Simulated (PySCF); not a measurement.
# C₅H₁₁ClSi (SMILES [SiH3]C/C=C/CCCl): what the fields show

Input file:

```
{"job": {"kind": "uv", "xc": "PBE0", "basis": "def2-SVPD", "nstates": 6, "ntriplets": 2}, "charge": 0, "multiplicity": 1}
Si     2.811951    -0.928283     0.308085
C      1.931035     0.721096    -0.091935
C      0.539675     0.484159    -0.555976
C     -0.551178     0.742717     0.148452
C     -1.947326     0.470069    -0.322873
C     -2.654858    -0.468343     0.645375
Cl    -4.315555    -0.815209     0.088553
H      2.067427    -1.621229     1.359635
H      4.172282    -0.628464     0.756520
H      2.855566    -1.759056    -0.896090
H      2.492473     1.242200    -0.869417
H      1.926041     1.358387     0.793097
H      0.446668     0.047689    -1.542708
H     -0.469173     1.180288     1.135404
H     -1.924969     0.022744    -1.317916
H     -2.508822     1.406834    -0.382007
H     -2.138146    -1.425608     0.715218
H     -2.741851    -0.023674     1.636978
```

Command:

```sh
OMP_NUM_THREADS=1 python probes_run.py task.json out
```

Geometry: GFN2-xTB.

All numbers below come from PySCF, PBE0/def2-SVPD, SCF density, gas phase.

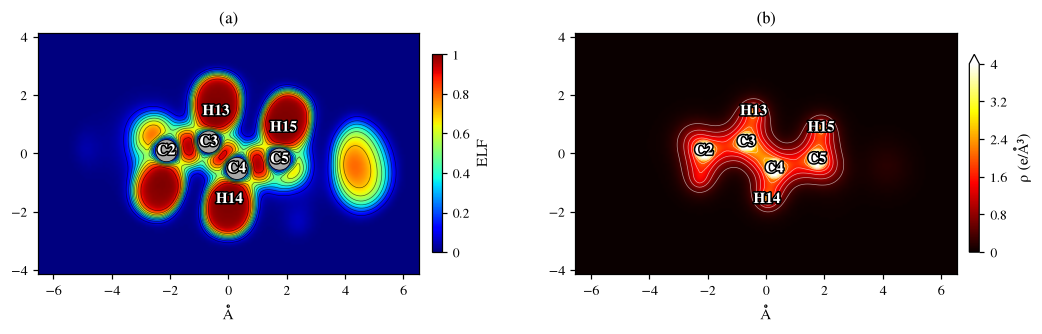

Figure 1. (a) ELF; (b) electron density on the plane of atoms C2, C3 and C4. Grey discs cover the atomic cores in the ELF map.

Q: What do the fields say about this system?

A: The section cuts through C and H sites. C–C (1.32 Å): ρ at the midpoint is about 2.3 e/Å³; the ELF peaks at about 0.95 between the atoms (a multiple bond). C–H (1.08 Å): the density is about 2 e/Å³ at the midpoint; the ELF climbs to about 1 towards the hydrogen, as it does in any bond to H; a covalent bond by its length. C–C (1.49 Å): ρ at the midpoint is about 1.7 e/Å³; the ELF peaks at about 0.95 between the atoms: localised, covalent bonding. The ELF also peaks beside Cl7, away from the bonds: lone-pair regions.

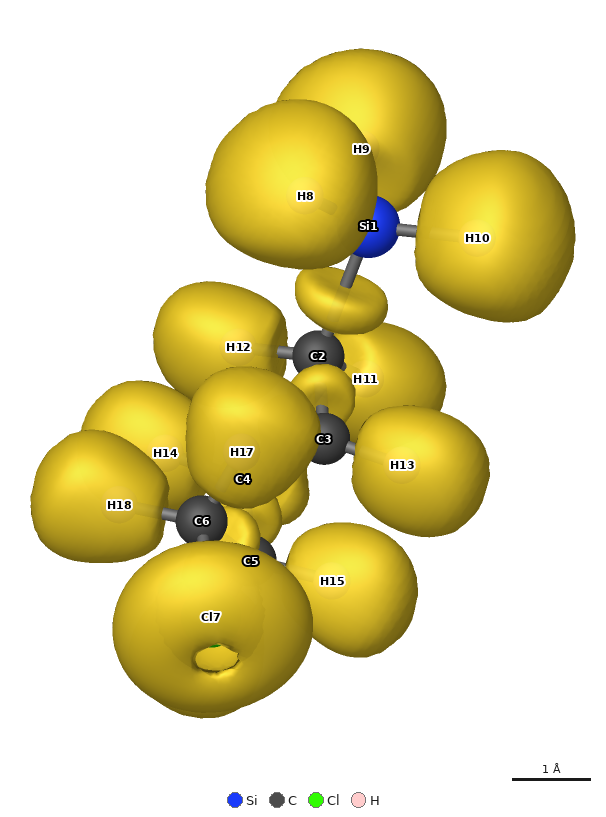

Figure 2. Isosurface of the ELF at 0.8 (yellow), seen at an oblique angle. Core shells and regions of very low density are left out.

Q: Identify the bonds, lone pairs and shells in this picture.

A: The ELF exceeds this value in four regions between bonded C–C atoms (shared pairs), one region between bonded C–Cl atoms (shared pairs), one region between bonded C–Si atoms (shared pairs), eleven regions around hydrogen nuclei and one ring or bowl of non-bonding electrons around Cl. Profiles from the grid: C–Cl (1.79 Å): the ELF peaks at about 0.90 between the atoms, as expected for a shared electron pair.

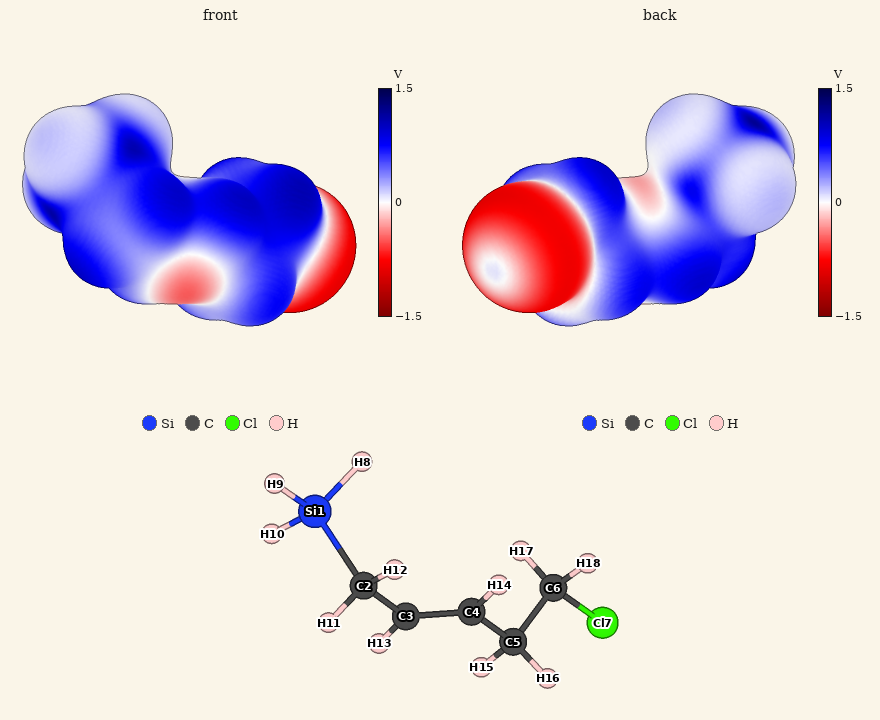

Figure 3. The molecular electrostatic potential painted on the density surface at 0.002 e/bohr³, seen from the front and from behind; the colour scale runs from red (negative) to blue (positive). The bare structure is drawn below in the same view.

Q: Which sites attract a positive test charge, and which a negative one?

A: A positive charge is drawn to the negative regions and a negative charge to the positive ones. The most negative region (about −0.8 V) lies over Cl7, the most positive (about +1.1 V) over Si1 and H18.

Q: How polar is the molecule by this calculation?

A: Its dipole moment is 2.44 D.

The TDDFT PBE0/def2-SVPD run behind this (18 atoms in its input) took 45 s of wall time on one thread of Arm Neoverse V2, with a peak memory of 0.95 GiB. The host was shared with other jobs, which can slow a run.
